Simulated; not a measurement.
# Single-point calculation of SrMg

SrMg (Pm-3m, 2 atoms in the cell), computed with DFT r2SCAN, scalar-relativistic, plane waves, PAW, no spin polarisation.

Figures and captions count atoms from 1; the log counts them from 0 in places.

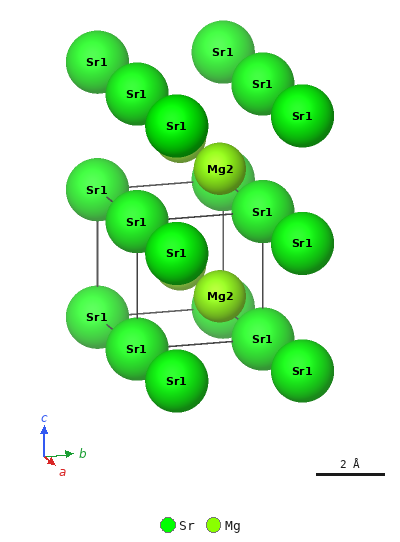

The input geometry (spheres-only view of the cell of the calculation, repeated 2 × 1 × 2, seen slightly off an axis; atoms are numbered from 1 in the order of the input). An atom can appear more than once, as a periodic image.

### Input
```yaml
crystal:
  lattice:
    - [3.9, 0.0, 0.0]
    - [0.0, 3.9, 0.0]
    - [0.0, 0.0, 3.9]
  atoms:
    - { symbol: Sr, position: [0.0, 0.0, 0.0] }
    - { symbol: Mg, position: [0.5, 0.5, 0.5] }
basis:
  ecutwfc: 500
  ecutrho_ratio: 4
kpoints:
  mp_grid: { grid: [10, 10, 10] }
hamiltonian:
  xc: r2scan
scf:
  occupations: { method: gaussian, width: 0.05 }
output:
  forces: true
  stress: true
  eigenvalues: true
```

Machine: 4 threads of Arm Neoverse V1, 24 GiB of memory available, shared host.

Launched with:
```bash
dft run input.yaml --threads 4 --pin off --max-ram 9216MiB --backend cpu --events-out ev --progress --plain --runs-dir out
```

### What the program printed
```
Engine: dft, aarch64-unknown-linux-gnu
Pseudopotentials: kind: paw
Pseudopotential: Sr, paw, valence charge 10, recommended cutoff 500 eV (meta_gga), Sr.paw
Pseudopotential: Mg, paw, valence charge 10, recommended cutoff 500 eV (meta_gga), Mg.paw
Functional definition: r2SCAN
  parameter k0 = 0.174
  parameter k1 = 0.065
  parameter a1 = 4.9479
  exchange = r2scan_x(k0 = k0, k1 = k1, a1 = a1)
  correlation = r2scan_c
Crystal: 2 atoms, lattice volume = 59.319 Å³
Basis set: ecut = 500 eV, 1503 PW (Γ), exchange–correlation on 120×120×120 points (64 copies of the dense FFT grid, shifted against one another)
Bands: 14, of which v1, the nominal top of the filled ones, is band 10 counted from 1 (9 counted from 0)
Symmetry: 48 space group operations
Space group: Pm-3m (ITA 221), of the structure as read, at distance tolerance 3.9e-5 Å
k-points: 56 of 1000
Non-local potential: Sr, projectors of the file, l = 0: 3, l = 1: 2, l = 2: 2
Non-local potential: Mg, projectors of the file, l = 0: 3, l = 1: 2, l = 2: 1
PAW form: soft (Blöchl's): semilocal exchange-correlation on the pseudo side does not see the compensation charge
PAW frozen core: Sr, regenerated for the run's functional (the file was generated under x = pbe(κ = 0.804, μ = 0.2195149727645171), c = pbe(β = 0.06672455060314922))
PAW frozen core: Mg, regenerated for the run's functional (the file was generated under x = pbe(κ = 0.804, μ = 0.2195149727645171), c = pbe(β = 0.06672455060314922))
PAW one-centre angular grid: Sr, 302 points (default); XC on 160 Gauss nodes
PAW one-centre angular grid: Mg, 302 points (default); XC on 224 Gauss nodes
Initial density: superposition of atomic densities (neutral atoms: chi_scale 0, normalization atom), corrected by the library's trained network
Initial wavefunctions: pseudopotential atomic-orbital guess
Functional: x = r2scan, c = r2scan; τ floored in thin density (d = 2e-4 eV/Å³)
SCF iter   1: F=—  HF=-5481.304901 eV  |F-HF|=—  |Δ(HF+E_count)|=         —  Δρ=5.10e-3  dr2=6.31e-3  dr2_τ=5.82e-3  ethr=1.77e-3  ⟨swp⟩=7.0  Hψ=5389  notcnv=0
preconditioner: auto → none  [insulator: Δε(μ)=0.079 eV  Ē_g=4.548 eV  σ=0.050 eV  W_gap=0.73  n_scr=6 (ndim 8)  ℏωp=9.6 eV  f_vac=0.000  D(μ)=0.78/eV (n_scr^D=0)  ε∞_Penn≈5.5]
SCF iter   2: F=—  HF=-5481.366028 eV  |F-HF|=—  |Δ(HF+E_count)|=   6.11e-2  Δρ=1.96e-3  dr2=1.18e-3  dr2_τ=1.75e-4  ethr=3.16e-5  ⟨swp⟩=2.0  Hψ=2010  notcnv=0  defer=10
SCF iter   3: F=—  HF=-5481.366995 eV  |F-HF|=—  |Δ(HF+E_count)|=   9.67e-4  Δρ=5.22e-4  dr2=9.78e-5  dr2_τ=7.58e-6  ethr=5.92e-6  ⟨swp⟩=2.0  Hψ=1460  notcnv=0  defer=10
SCF iter   4: F=—  HF=-5481.367095 eV  |F-HF|=—  |Δ(HF+E_count)|=   1.00e-4  Δρ=4.77e-5  dr2=9.74e-7  dr2_τ=1.40e-7  ethr=4.89e-7  ⟨swp⟩=3.0  Hψ=1335  notcnv=0  defer=10
iter 5 did not close the SCF: its close was put off for the readings that it lacked (scf_convergence_deferred on its scf_iter line)
SCF iter   5: F=-5481.367097 eV  HF=-5481.367097 eV  |F-HF|=1.54e-7  |Δ(HF+E_count)|=   1.73e-6  Δρ=1.07e-5  dr2=6.27e-8  dr2_τ=2.18e-9  ethr=4.87e-9  ⟨swp⟩=2.1  Hψ=1117  notcnv=0  defer=10
SCF iter   6: F=-5481.367097 eV  HF=-5481.367097 eV  |F-HF|=9.46e-11  |Δ(HF+E_count)|=   1.89e-7  Δρ=1.27e-6  dr2=1.56e-9  dr2_τ=4.43e-10  ethr=3.13e-10  ⟨swp⟩=4.7  Hψ=4005  notcnv=0
SCF 1 converged in 6 iterations: F = -5481.367097 eV  dr2 = 1.56e-9
  greatest PAW one-centre occupation: 1.000 electrons in one spin orbital (limit 2), on the Mg atom at site 1 (counted from 0), in its partial waves of l = 0
SCF converged after 6 iterations
Free energy (F): -5481.367097 eV
Harris-Foulkes:  -5481.367097 eV  (|F-HF|=9.46e-11)
Internal energy: -5481.366032 eV  (E = F + TS)
E sigma→0 (E₀):  -5481.366565 eV
Entropy (-TS):   -0.001065 eV (-0.532 meV/atom)
Fermi energy:    7.141613 eV
--- Per-component energies (eV) ---
  E_band       = -467.315028
  E_kinetic    = 321.281140
  E_local      = -2312.365725  (includes V_loc(G=0)·N_el)
  E_nonlocal   = 298.093378
  E_hartree    = 756.968846
  E_xc         = -189.710815
  E_vxc        = -215.541107  (∫ρ·V_xc dr)
  E_paw        = -3011.776726  (= ΣΔE_a)
  E_vpaw       = -84.523704  (= ΣTr[D̂ρ^β])
  E_aug_tail   = -0.000002  (compensation charges beyond the density's cutoff)
  E_vtau       = 11.803961  (kinetic-family band-sum trace: ∫τ·v_τ [+ j·A + Jᵃ·Aᵃ] dr)
  E_ewald      = -1343.683884
  E_core_change = -0.172245  (= ΣΔE_core)
  E_smearing   = -0.001065  (= −TS)
  E_closure    = -0.000000  (closes the sum)
  Σ components = -5481.367097   (vs F -5481.367097, Δ=0.00e0)
--- Forces (eV/Å), atoms counted from 1 ---
  atom   1  Sr    -0.00000000     0.00000000    -0.00000000
  atom   2  Mg     0.00000000     0.00000000     0.00000000
  max |Σ_I F_I| component: 3.14e-29 eV/Å
--- Stress (GPa, compression-positive) ---
        6.598664       0.000000       0.000000
        0.000000       6.598664       0.000000
        0.000000       0.000000       6.598664
  P = ⅓ Tr σ = 6.5987 GPa (65.987 kbar)
--- Band table (eV; the first three rows and the last of 56) ---
  k-point 0: bands = ["-71.4739", "-36.5743", "-36.5743", "-36.5743", "-29.6524", "-10.9896", "-10.9896", "-10.9896", "1.6590", "8.0284", "8.0284", "11.8718", "11.8718", "11.8718"]
  k-point 1: bands = ["-71.4739", "-36.5744", "-36.5742", "-36.5742", "-29.6507", "-11.0202", "-10.9868", "-10.9868", "1.7919", "7.9092", "8.1077", "11.4375", "11.4375", "11.7324"]
  k-point 2: bands = ["-71.4739", "-36.5749", "-36.5742", "-36.5742", "-29.6461", "-11.0991", "-10.9795", "-10.9795", "2.1779", "7.4335", "8.3364", "10.8063", "10.8063", "11.7659"]
  k-point 55: bands = ["-71.4738", "-36.5756", "-36.5756", "-36.5756", "-29.5997", "-11.1999", "-11.1999", "-11.1999", "6.2989", "6.2989", "6.2989", "8.6695", "11.3029", "11.3029"]
```

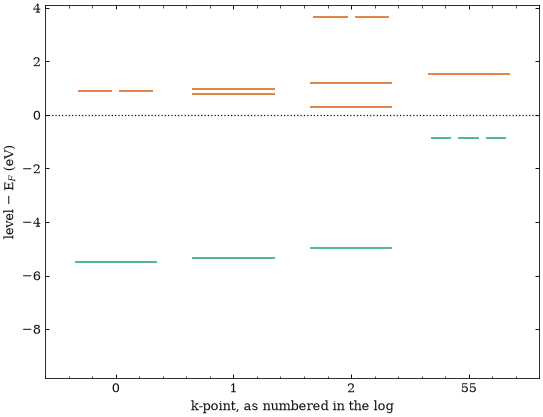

Kohn–Sham levels near the Fermi level (dotted) at the few k-points that the log prints; levels within 0.02 eV of each other stand side by side. The system is metallic on the full mesh.

### Summary

- outcome: converged
- space group (tolerance 0.01 Å): Pm-3m (221)
- electrons treated: 20
- free energy: −5481.3671 eV
- Fermi energy: 7.142 eV
- gap on the k-point mesh: none (metallic)
- pressure: 6.60 GPa
- largest force (length of the vector): under 0.001 eV/Å
- wall time: 3.3 s (CPU time 8.6 s)
- peak memory: 0.45 GiB

The cell is under a pressure of 6.6 GPa at this level, so it is not at its equilibrium volume.
